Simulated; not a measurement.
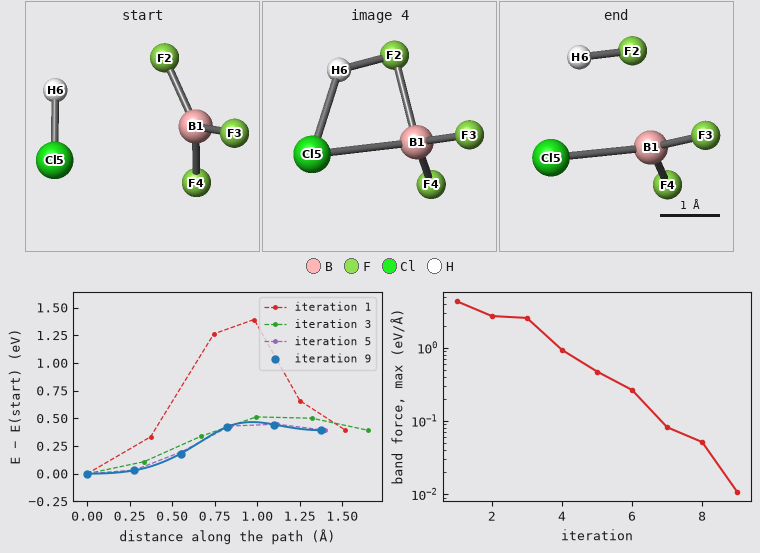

A search for the minimum-energy path of BHClF3 by the nudged elastic band. Images are numbered from 0 (start) to 5 (end). The plot follows the band through its iterations. A ball-and-stick model, seen from a free direction.

The calculation used RKS LDA/cc-pVDZ. Set-up: 4 movable images; no climbing image; force threshold 0.05 eV/Å; iteration limit 60; starting path through a guess of the saddle point.

**Did the band converge, and can the barrier be trusted?**

The run is converged, with reservations. The band converged in 9 iterations. The largest component of the band force went from 4.3 to 0.011 eV/Å. No image climbed, so unless symmetry puts the highest image on the saddle point, the true maximum along this path can be higher. The first iteration put the highest image at 1.39 eV. Forward barrier 0.44 eV, backward barrier 0.05 eV, with image 4 at the top; the reaction energy is +0.39 eV.

The run took 77 s on 1 thread of Arm Neoverse N1 (shared host), peak memory 0.14 GiB.
